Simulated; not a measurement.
**Molecular dynamics, with input and output: CH2O2S (part 1 of 5)**

The run: molecular dynamics of CH2O2S (disordered cell, 36 atoms in the cell). Method and program: DFT PBE-D3(BJ), scalar-relativistic, plane waves, PAW, no spin polarisation.

It belongs to a series of runs on one base structure; here: dynamics from the start. Figures and captions count atoms from 1; the log counts them from 0 in places.

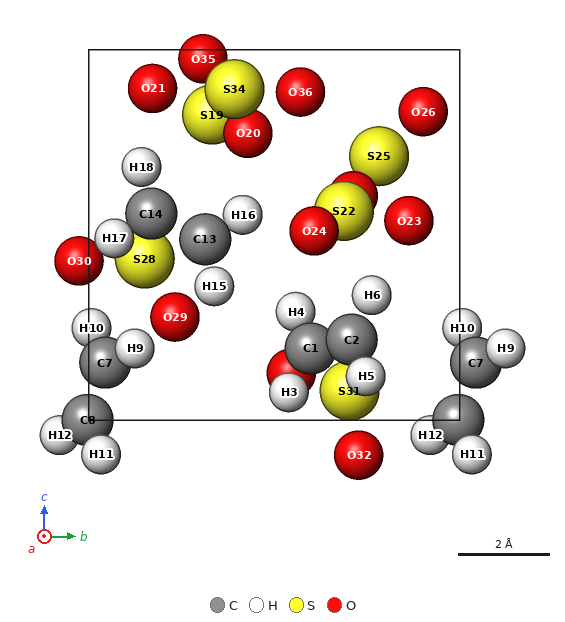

Figure 1. The structure as given in the input (spheres-only view of the cell of the calculation, along the a axis; atoms are numbered from 1 in the order of the input).

Summary

| quantity | value |
| --- | --- |
| outcome | finished |
| mean temperature over the second half | 218 K |
| trajectory | 270 steps, 202.5 fs |
| ensemble | nvt_langevin |
| temperature in the input | 300.0 K |
| time step | 0.75 fs |
| electrons treated | 144 |
| potential energy (free energy of the electrons) (last step) | −13907.5564 eV |
| Fermi energy (last step) | 0.307 eV |
| largest force (length of the vector) (last step) | 2.800 eV/Å |
| hardware | 1 thread of Intel Xeon (Sapphire Rapids), 16 GiB of memory available, shared host |
| wall time | 16 min |
| peak memory | 0.64 GiB |

Notes

The input asks for low accuracy. The k-point mesh is coarse for a cell of this size, so the results may not be converged. So short a trajectory is not equilibrated. The logged temperature at the start can lie below the typed one, since it is counted over all degrees of freedom.

Input
```yaml
accuracy: low
crystal:
  lattice:
    - [8.203132, 0.0, 0.0]
    - [0.0, 8.203132, 0.0]
    - [0.0, 0.0, 8.203132]
  atoms:
    - { symbol: C, position: [0.40376581, 0.59816431, 0.19391238] }
    - { symbol: C, position: [0.52081965, 0.70870358, 0.21771917] }
    - { symbol: H, position: [0.38739155, 0.53928408, 0.07562178] }
    - { symbol: H, position: [0.32489014, 0.55755551, 0.29293535] }
    - { symbol: H, position: [0.60111097, 0.74650424, 0.11889448] }
    - { symbol: H, position: [0.54073546, 0.7627288, 0.33750519] }
    - { symbol: C, position: [0.84280302, 0.04425585, 0.15567822] }
    - { symbol: C, position: [0.8257576, -0.00356912, 0.00104597] }
    - { symbol: H, position: [0.94345577, 0.12345616, 0.19396015] }
    - { symbol: H, position: [0.75574422, 0.00692179, 0.24920338] }
    - { symbol: H, position: [0.91367037, 0.03280898, -0.09201748] }
    - { symbol: H, position: [0.72359985, -0.07905653, -0.03986195] }
    - { symbol: C, position: [0.57647045, 0.31385648, 0.48824059] }
    - { symbol: C, position: [0.60278879, 0.16843508, 0.5577375] }
    - { symbol: H, position: [0.60932527, 0.33814287, 0.36160741] }
    - { symbol: H, position: [0.5201593, 0.41475803, 0.55430499] }
    - { symbol: H, position: [0.65950546, 0.06843286, 0.4909758] }
    - { symbol: H, position: [0.56781528, 0.14186443, 0.68341476] }
    - { symbol: S, position: [0.15889818, 0.33215318, 0.82467522] }
    - { symbol: O, position: [0.299956, 0.42878906, 0.77400792] }
    - { symbol: O, position: [0.18908282, 0.17169214, 0.8950936] }
    - { symbol: S, position: [-0.08000938, 0.68805172, 0.5647091] }
    - { symbol: O, position: [-0.09292884, 0.86318976, 0.53878147] }
    - { symbol: O, position: [0.06880559, 0.60733813, 0.51084573] }
    - { symbol: S, position: [0.39793774, 0.78270887, 0.71240048] }
    - { symbol: O, position: [0.45225417, 0.90169377, 0.83251639] }
    - { symbol: O, position: [0.5221983, 0.71310253, 0.60576599] }
    - { symbol: S, position: [0.23841034, 0.15059994, 0.4362635] }
    - { symbol: O, position: [0.21310221, 0.23216399, 0.27867368] }
    - { symbol: O, position: [0.26699171, -0.02661559, 0.42998235] }
    - { symbol: S, position: [0.05905434, 0.70313996, 0.08041071] }
    - { symbol: O, position: [0.0865564, 0.72758571, -0.09382771] }
    - { symbol: O, position: [-0.01067014, 0.54584003, 0.12736552] }
    - { symbol: S, position: [0.71347649, 0.39280976, 0.89328468] }
    - { symbol: O, position: [0.58130635, 0.30768827, 0.9751212] }
    - { symbol: O, position: [0.70219846, 0.57072626, 0.88551638] }
basis:
  ecutwfc: 420.0
kpoints:
  mp_grid: { grid: [1, 1, 1] }
hamiltonian:
  xc: pbe
  dispersion: d3bj
scf:
  occupations: { method: fermi_dirac, width: 0.05 }
  lower_state_search: "off"
md:
  timestep: 0.75
  n_steps: 270
  ensemble: nvt_langevin
  temperature: 300.0
  initial_velocities: maxwell_boltzmann
  seed: 98608
  friction: 0.02
```

Command:
```bash
dft run input.yaml --threads 1 --pin off --max-ram 3072MiB --backend cpu --events-out ev --progress --plain --runs-dir out
```

The program's output
```
Warning: md: disabling space-group detection — thermal motion breaks the input geometry's symmetry, so no spatial operation reduces the k-mesh or symmetrises the density; time reversal is kept, so that k and −k are solved as one point where they differ and the mesh holds both, and exact exchange and, on two spinor components, a DFT+U term hold to it where the run has them: on two components no moment then forms, and a state that bears one, which a typed moment (crystal.atoms[].spin; refused beside efield: under a hybrid functional) reaches, can lie lower, under hf by electronvolts; crystal.symmetry.detect: false (a key that needs symmetry detection or time reversal refuses this as the deck is read) with time_reversal: false beside it drops time reversal too
Engine: dft, x86_64-unknown-linux-gnu
Pseudopotentials: kind: paw
Pseudopotential: C, paw, valence charge 4, recommended cutoff 420 eV (normal), C.paw
Pseudopotential: H, paw, valence charge 1, recommended cutoff 420 eV (normal), H.paw
Pseudopotential: S, paw, valence charge 6, recommended cutoff 420 eV (normal), S.paw
Pseudopotential: O, paw, valence charge 6, recommended cutoff 420 eV (normal), O.paw
Functional definition: PBE
  parameter kappa = 0.804
  parameter beta = 0.06672455060314922
  exchange = pbe_x(kappa = kappa, mu = beta*pi^2/3)
  correlation = pbe_c(beta = beta)
Crystal: 36 atoms, lattice volume = 552.000 Å³
Basis set: ecut = 420 eV, 10827 PW (Γ), exchange–correlation on 120×120×120 points (8 copies of the dense FFT grid, shifted against one another)
Bands: 108, of which v1, the nominal top of the filled ones, is band 72 counted from 1 (71 counted from 0)
Symmetry: 1 space group operations
k-points: 1
Non-local potential: C, projectors of the file, l = 0: 2, l = 1: 2, l = 2: 1
Non-local potential: H, projectors of the file, l = 0: 2, l = 1: 1
Non-local potential: S, projectors of the file, l = 0: 2, l = 1: 2, l = 2: 2
Non-local potential: O, projectors of the file, l = 0: 2, l = 1: 2, l = 2: 1
PAW form: soft (Blöchl's): semilocal exchange-correlation on the pseudo side does not see the compensation charge
PAW one-centre angular grid: C, 110 points (default); XC on 64 Gauss nodes
PAW one-centre angular grid: H, 110 points (default); XC on 64 Gauss nodes
PAW one-centre angular grid: S, 110 points (default); XC on 64 Gauss nodes
PAW one-centre angular grid: O, 110 points (default); XC on 64 Gauss nodes
Initial density: superposition of atomic densities (neutral atoms: chi_scale 0, normalization atom), corrected by the library's trained network
Initial wavefunctions: pseudopotential atomic-orbital guess
Functional: x = pbe(κ = 0.804, μ = 0.2195149727645171), c = pbe(β = 0.06672455060314922)
SCF iter   1: F=—  HF=-13908.677566 eV  |F-HF|=—  |Δ(HF+E_count)|=         —  Δρ=8.40e-3  dr2=7.65e-1  ethr=1.77e-3  ⟨swp⟩=6.0  Hψ=514  notcnv=0  defer=9
preconditioner: auto → Resta (q_TF=auto, 2.181 Å⁻¹)  ε∞=2.8  [insulator: Δε(μ)=2.925 eV  Ē_g=14.281 eV  σ=0.050 eV  W_gap=1.00  n_scr=92 (ndim 8)  ℏωp=19.0 eV  f_vac=0.196  D(μ)=0.00/eV (n_scr^D=0)  ε∞_Penn≈2.8]
SCF iter   2: F=—  HF=-13908.422828 eV  |F-HF|=—  |Δ(HF+E_count)|=   2.55e-1  Δρ=4.10e-3  dr2=1.83e-1  ethr=5.31e-4  ⟨swp⟩=3.0  Hψ=190  notcnv=0  defer=30
SCF iter   3: F=—  HF=-13908.372738 eV  |F-HF|=—  |Δ(HF+E_count)|=   5.01e-2  Δρ=3.57e-3  dr2=9.04e-2  ethr=1.27e-4  ⟨swp⟩=2.0  Hψ=148  notcnv=0  defer=30
SCF iter   4: F=—  HF=-13908.354088 eV  |F-HF|=—  |Δ(HF+E_count)|=   1.86e-2  Δρ=1.84e-3  dr2=2.25e-2  ethr=6.28e-5  ⟨swp⟩=3.0  Hψ=159  notcnv=0  defer=28
SCF iter   5: F=—  HF=-13908.350389 eV  |F-HF|=—  |Δ(HF+E_count)|=   3.70e-3  Δρ=9.57e-4  dr2=5.17e-3  ethr=1.56e-5  ⟨swp⟩=2.0  Hψ=146  notcnv=0  defer=28
SCF iter   6: F=—  HF=-13908.349534 eV  |F-HF|=—  |Δ(HF+E_count)|=   8.56e-4  Δρ=2.62e-4  dr2=4.02e-4  ethr=3.59e-6  ⟨swp⟩=2.0  Hψ=119  notcnv=0  defer=28
SCF iter   7: F=—  HF=-13908.349667 eV  |F-HF|=—  |Δ(HF+E_count)|=   1.34e-4  Δρ=1.98e-4  dr2=2.29e-4  ethr=2.79e-7  ⟨swp⟩=2.0  Hψ=143  notcnv=0  defer=28
SCF iter   8: F=—  HF=-13908.349652 eV  |F-HF|=—  |Δ(HF+E_count)|=   1.56e-5  Δρ=5.02e-5  dr2=1.42e-5  ethr=1.59e-7  ⟨swp⟩=2.0  Hψ=144  notcnv=0  defer=28
SCF iter   9: F=—  HF=-13908.350318 eV  |F-HF|=—  |Δ(HF+E_count)|=   6.66e-4  Δρ=2.27e-5  dr2=2.77e-6  ethr=9.85e-9  ⟨swp⟩=2.0  Hψ=156  notcnv=0  defer=28
SCF iter  10: F=—  HF=-13908.350319 eV  |F-HF|=—  |Δ(HF+E_count)|=   1.08e-6  Δρ=1.19e-5  dr2=7.58e-7  ethr=1.92e-9  ⟨swp⟩=2.0  Hψ=148  notcnv=0  defer=28
SCF iter  11: F=—  HF=-13908.350319 eV  |F-HF|=—  |Δ(HF+E_count)|=   1.99e-7  Δρ=5.20e-6  dr2=1.55e-7  ethr=5.26e-10  ⟨swp⟩=2.0  Hψ=142  notcnv=0  defer=28
SCF iter  12: F=—  HF=-13908.350319 eV  |F-HF|=—  |Δ(HF+E_count)|=   2.66e-8  Δρ=2.95e-6  dr2=4.79e-8  ethr=2.50e-11  ⟨swp⟩=4.0  Hψ=319  notcnv=0
SCF iter  13: F=-13908.350319 eV  HF=-13908.350319 eV  |F-HF|=1.27e-9  |Δ(HF+E_count)|=   5.70e-9  Δρ=1.14e-6  dr2=8.28e-9  ethr=2.50e-11  ⟨swp⟩=4.0  Hψ=292  notcnv=0
SCF 1 converged in 13 iterations: F = -13908.350319 eV  dr2 = 8.28e-9
  greatest PAW one-centre occupation: 0.886 electrons in one spin orbital (limit 2), on the O atom at site 20 (counted from 0), in its partial waves of l = 0
md step     0: t =     0.00 fs  T =   291.7 K  F+E_penalty+E_count = -13908.35031912 eV  E_kin = 1.357230 eV  (13 SCF iters)
Initial density: handed on by an earlier stage of this run
Initial wavefunctions: those handed on with the density
iter 1 solved again at ethr=1.11e-5 eV; its pass at ethr=3.10e-3 eV (dr2=1.59e-2 eV) is discarded
SCF iter   1: F=—  HF=-13908.332279 eV  |F-HF|=—  |Δ(HF+E_count)|=         —  Δρ=2.33e-3  dr2=1.69e-2  ethr=1.11e-5  ⟨swp⟩=8.0  Hψ=641  notcnv=0
preconditioner: auto → Resta (q_TF=auto, 2.181 Å⁻¹)  ε∞=3.0  [insulator: Δε(μ)=1.995 eV  Ē_g=13.000 eV  σ=0.050 eV  W_gap=1.00  n_scr=92 (ndim 8)  ℏωp=18.2 eV  f_vac=0.194  D(μ)=0.00/eV (n_scr^D=0)  ε∞_Penn≈3.0]
SCF iter   2: F=—  HF=-13908.329014 eV  |F-HF|=—  |Δ(HF+E_count)|=   3.26e-3  Δρ=1.09e-3  dr2=3.02e-3  ethr=1.11e-5  ⟨swp⟩=2.0  Hψ=167  notcnv=0
SCF iter   3: F=—  HF=-13908.328729 eV  |F-HF|=—  |Δ(HF+E_count)|=   2.85e-4  Δρ=4.84e-4  dr2=1.03e-3  ethr=2.10e-6  ⟨swp⟩=2.0  Hψ=167  notcnv=0
SCF iter   4: F=—  HF=-13908.328590 eV  |F-HF|=—  |Δ(HF+E_count)|=   1.38e-4  Δρ=2.03e-4  dr2=2.31e-4  ethr=7.16e-7  ⟨swp⟩=2.0  Hψ=143  notcnv=0
SCF iter   5: F=—  HF=-13908.328544 eV  |F-HF|=—  |Δ(HF+E_count)|=   4.67e-5  Δρ=4.95e-5  dr2=1.37e-5  ethr=1.60e-7  ⟨swp⟩=2.0  Hψ=136  notcnv=0
SCF iter   6: F=—  HF=-13908.329239 eV  |F-HF|=—  |Δ(HF+E_count)|=   6.95e-4  Δρ=1.87e-5  dr2=2.87e-6  ethr=9.52e-9  ⟨swp⟩=2.0  Hψ=153  notcnv=0
SCF iter   7: F=—  HF=-13908.329240 eV  |F-HF|=—  |Δ(HF+E_count)|=   7.83e-7  Δρ=1.37e-5  dr2=1.15e-6  ethr=1.99e-9  ⟨swp⟩=2.0  Hψ=156  notcnv=0
SCF iter   8: F=—  HF=-13908.329240 eV  |F-HF|=—  |Δ(HF+E_count)|=   1.35e-8  Δρ=5.53e-6  dr2=1.87e-7  ethr=8.00e-10  ⟨swp⟩=2.0  Hψ=169  notcnv=0
SCF iter   9: F=—  HF=-13908.329240 eV  |F-HF|=—  |Δ(HF+E_count)|=   9.72e-9  Δρ=2.95e-6  dr2=5.12e-8  ethr=1.30e-10  ⟨swp⟩=2.0  Hψ=141  notcnv=0
[...]
md step     1: t =     0.75 fs  T =   279.0 K  F+E_penalty+E_count = -13908.32923960 eV  E_kin = 1.298430 eV  (10 SCF iters, 3 dispersion substeps)
[... from here on the SCF iterations and repeated set-up lines of each step are left out, up to the last step ...]
md step     2: t =     1.50 fs  T =   264.7 K  F+E_penalty+E_count = -13908.27511421 eV  E_kin = 1.231783 eV  (10 SCF iters, 3 dispersion substeps)
md step     3: t =     2.25 fs  T =   265.5 K  F+E_penalty+E_count = -13908.20461210 eV  E_kin = 1.235282 eV  (10 SCF iters, 3 dispersion substeps)
md step     4: t =     3.00 fs  T =   239.5 K  F+E_penalty+E_count = -13908.13791516 eV  E_kin = 1.114602 eV  (10 SCF iters, 3 dispersion substeps)
md step     5: t =     3.75 fs  T =   235.1 K  F+E_penalty+E_count = -13908.08322836 eV  E_kin = 1.094165 eV  (7 SCF iters, 3 dispersion substeps)
md step     6: t =     4.50 fs  T =   209.5 K  F+E_penalty+E_count = -13908.03585539 eV  E_kin = 0.975067 eV  (7 SCF iters, 3 dispersion substeps)
md step     7: t =     5.25 fs  T =   200.0 K  F+E_penalty+E_count = -13907.99157853 eV  E_kin = 0.930595 eV  (7 SCF iters, 3 dispersion substeps)
md step     8: t =     6.00 fs  T =   184.0 K  F+E_penalty+E_count = -13907.95050821 eV  E_kin = 0.856312 eV  (7 SCF iters, 3 dispersion substeps)
md step     9: t =     6.75 fs  T =   181.3 K  F+E_penalty+E_count = -13907.92034567 eV  E_kin = 0.843861 eV  (7 SCF iters, 3 dispersion substeps)
md step    10: t =     7.50 fs  T =   189.4 K  F+E_penalty+E_count = -13907.90704012 eV  E_kin = 0.881203 eV  (9 SCF iters, 3 dispersion substeps)
md step    11: t =     8.25 fs  T =   205.1 K  F+E_penalty+E_count = -13907.91748381 eV  E_kin = 0.954248 eV  (7 SCF iters, 3 dispersion substeps)
md step    12: t =     9.00 fs  T =   214.4 K  F+E_penalty+E_count = -13907.95423976 eV  E_kin = 0.997593 eV  (7 SCF iters, 3 dispersion substeps)
md step    13: t =     9.75 fs  T =   212.5 K  F+E_penalty+E_count = -13908.00191182 eV  E_kin = 0.989013 eV  (7 SCF iters, 3 dispersion substeps)
md step    14: t =    10.50 fs  T =   207.1 K  F+E_penalty+E_count = -13908.04586869 eV  E_kin = 0.963677 eV  (7 SCF iters, 3 dispersion substeps)
md step    15: t =    11.25 fs  T =   224.4 K  F+E_penalty+E_count = -13908.07431535 eV  E_kin = 1.044073 eV  (7 SCF iters, 3 dispersion substeps)
md step    16: t =    12.00 fs  T =   227.0 K  F+E_penalty+E_count = -13908.07533777 eV  E_kin = 1.056456 eV  (8 SCF iters, 3 dispersion substeps)
md step    17: t =    12.75 fs  T =   235.2 K  F+E_penalty+E_count = -13908.04582983 eV  E_kin = 1.094660 eV  (8 SCF iters, 3 dispersion substeps)
md step    18: t =    13.50 fs  T =   225.4 K  F+E_penalty+E_count = -13908.00263812 eV  E_kin = 1.048687 eV  (8 SCF iters, 3 dispersion substeps)
md step    19: t =    14.25 fs  T =   217.2 K  F+E_penalty+E_count = -13907.97641900 eV  E_kin = 1.010852 eV  (8 SCF iters, 3 dispersion substeps)
md step    20: t =    15.00 fs  T =   211.2 K  F+E_penalty+E_count = -13907.96771493 eV  E_kin = 0.982872 eV  (9 SCF iters, 3 dispersion substeps)
md step    21: t =    15.75 fs  T =   212.2 K  F+E_penalty+E_count = -13907.95726320 eV  E_kin = 0.987282 eV  (7 SCF iters, 3 dispersion substeps)
md step    22: t =    16.50 fs  T =   198.9 K  F+E_penalty+E_count = -13907.92961170 eV  E_kin = 0.925619 eV  (7 SCF iters, 3 dispersion substeps)
md step    23: t =    17.25 fs  T =   208.2 K  F+E_penalty+E_count = -13907.88516944 eV  E_kin = 0.968867 eV  (7 SCF iters, 3 dispersion substeps)
md step    24: t =    18.00 fs  T =   189.2 K  F+E_penalty+E_count = -13907.83689072 eV  E_kin = 0.880208 eV  (8 SCF iters, 3 dispersion substeps)
md step    25: t =    18.75 fs  T =   171.9 K  F+E_penalty+E_count = -13907.80652706 eV  E_kin = 0.799709 eV  (7 SCF iters, 3 dispersion substeps)
md step    26: t =    19.50 fs  T =   181.5 K  F+E_penalty+E_count = -13907.80251736 eV  E_kin = 0.844461 eV  (7 SCF iters, 3 dispersion substeps)
md step    27: t =    20.25 fs  T =   177.6 K  F+E_penalty+E_count = -13907.81858855 eV  E_kin = 0.826357 eV  (7 SCF iters, 3 dispersion substeps)
md step    28: t =    21.00 fs  T =   175.7 K  F+E_penalty+E_count = -13907.84033734 eV  E_kin = 0.817782 eV  (8 SCF iters, 3 dispersion substeps)
md step    29: t =    21.75 fs  T =   193.1 K  F+E_penalty+E_count = -13907.85540061 eV  E_kin = 0.898400 eV  (8 SCF iters, 3 dispersion substeps)
md step    30: t =    22.50 fs  T =   188.8 K  F+E_penalty+E_count = -13907.86321023 eV  E_kin = 0.878468 eV  (9 SCF iters, 3 dispersion substeps)
md step    31: t =    23.25 fs  T =   211.9 K  F+E_penalty+E_count = -13907.87128877 eV  E_kin = 0.985834 eV  (7 SCF iters, 3 dispersion substeps)
md step    32: t =    24.00 fs  T =   228.7 K  F+E_penalty+E_count = -13907.88750099 eV  E_kin = 1.064388 eV  (8 SCF iters, 3 dispersion substeps)
md step    33: t =    24.75 fs  T =   244.7 K  F+E_penalty+E_count = -13907.91302910 eV  E_kin = 1.138513 eV  (7 SCF iters, 3 dispersion substeps)
md step    34: t =    25.50 fs  T =   251.4 K  F+E_penalty+E_count = -13907.93393581 eV  E_kin = 1.169834 eV  (7 SCF iters, 3 dispersion substeps)
md step    35: t =    26.25 fs  T =   265.8 K  F+E_penalty+E_count = -13907.92891476 eV  E_kin = 1.236919 eV  (8 SCF iters, 3 dispersion substeps)
md step    36: t =    27.00 fs  T =   239.8 K  F+E_penalty+E_count = -13907.88538047 eV  E_kin = 1.115857 eV  (7 SCF iters, 3 dispersion substeps)
md step    37: t =    27.75 fs  T =   233.9 K  F+E_penalty+E_count = -13907.82150722 eV  E_kin = 1.088585 eV  (8 SCF iters, 3 dispersion substeps)
md step    38: t =    28.50 fs  T =   225.5 K  F+E_penalty+E_count = -13907.76579309 eV  E_kin = 1.049352 eV  (7 SCF iters, 3 dispersion substeps)
md step    39: t =    29.25 fs  T =   224.9 K  F+E_penalty+E_count = -13907.73179233 eV  E_kin = 1.046639 eV  (7 SCF iters, 3 dispersion substeps)
md step    40: t =    30.00 fs  T =   226.2 K  F+E_penalty+E_count = -13907.72224110 eV  E_kin = 1.052719 eV  (9 SCF iters, 3 dispersion substeps)
md step    41: t =    30.75 fs  T =   220.7 K  F+E_penalty+E_count = -13907.72966414 eV  E_kin = 1.027073 eV  (7 SCF iters, 3 dispersion substeps)
md step    42: t =    31.50 fs  T =   222.4 K  F+E_penalty+E_count = -13907.73924493 eV  E_kin = 1.034868 eV  (7 SCF iters, 3 dispersion substeps)
md step    43: t =    32.25 fs  T =   245.5 K  F+E_penalty+E_count = -13907.74180514 eV  E_kin = 1.142486 eV  (7 SCF iters, 3 dispersion substeps)
md step    44: t =    33.00 fs  T =   244.1 K  F+E_penalty+E_count = -13907.74325592 eV  E_kin = 1.135736 eV  (7 SCF iters, 3 dispersion substeps)
md step    45: t =    33.75 fs  T =   232.8 K  F+E_penalty+E_count = -13907.75262791 eV  E_kin = 1.083403 eV  (7 SCF iters, 3 dispersion substeps)
md step    46: t =    34.50 fs  T =   253.3 K  F+E_penalty+E_count = -13907.76380987 eV  E_kin = 1.178901 eV  (7 SCF iters, 3 dispersion substeps)
md step    47: t =    35.25 fs  T =   266.8 K  F+E_penalty+E_count = -13907.77201882 eV  E_kin = 1.241625 eV  (7 SCF iters, 3 dispersion substeps)
md step    48: t =    36.00 fs  T =   272.9 K  F+E_penalty+E_count = -13907.77365427 eV  E_kin = 1.269712 eV  (7 SCF iters, 3 dispersion substeps)
md step    49: t =    36.75 fs  T =   265.3 K  F+E_penalty+E_count = -13907.76669964 eV  E_kin = 1.234555 eV  (8 SCF iters, 3 dispersion substeps)
md step    50: t =    37.50 fs  T =   252.6 K  F+E_penalty+E_count = -13907.74899310 eV  E_kin = 1.175414 eV  (9 SCF iters, 3 dispersion substeps)
md step    51: t =    38.25 fs  T =   242.1 K  F+E_penalty+E_count = -13907.70938449 eV  E_kin = 1.126463 eV  (7 SCF iters, 3 dispersion substeps)
md step    52: t =    39.00 fs  T =   214.2 K  F+E_penalty+E_count = -13907.64891883 eV  E_kin = 0.996771 eV  (7 SCF iters, 3 dispersion substeps)
md step    53: t =    39.75 fs  T =   211.0 K  F+E_penalty+E_count = -13907.58583736 eV  E_kin = 0.981736 eV  (7 SCF iters, 3 dispersion substeps)
md step    54: t =    40.50 fs  T =   217.9 K  F+E_penalty+E_count = -13907.53275465 eV  E_kin = 1.013884 eV  (8 SCF iters, 3 dispersion substeps)
md step    55: t =    41.25 fs  T =   195.2 K  F+E_penalty+E_count = -13907.49059251 eV  E_kin = 0.908237 eV  (7 SCF iters, 3 dispersion substeps)
md step    56: t =    42.00 fs  T =   177.8 K  F+E_penalty+E_count = -13907.45384473 eV  E_kin = 0.827138 eV  (8 SCF iters, 3 dispersion substeps)
md step    57: t =    42.75 fs  T =   172.7 K  F+E_penalty+E_count = -13907.42578676 eV  E_kin = 0.803675 eV  (8 SCF iters, 3 dispersion substeps)
md step    58: t =    43.50 fs  T =   180.9 K  F+E_penalty+E_count = -13907.42140895 eV  E_kin = 0.841566 eV  (7 SCF iters, 3 dispersion substeps)
md step    59: t =    44.25 fs  T =   183.6 K  F+E_penalty+E_count = -13907.44905625 eV  E_kin = 0.854390 eV  (8 SCF iters, 3 dispersion substeps)
md step    60: t =    45.00 fs  T =   192.7 K  F+E_penalty+E_count = -13907.51450689 eV  E_kin = 0.896697 eV  (9 SCF iters, 3 dispersion substeps)
md step    61: t =    45.75 fs  T =   221.5 K  F+E_penalty+E_count = -13907.60301829 eV  E_kin = 1.030791 eV  (7 SCF iters, 3 dispersion substeps)
```
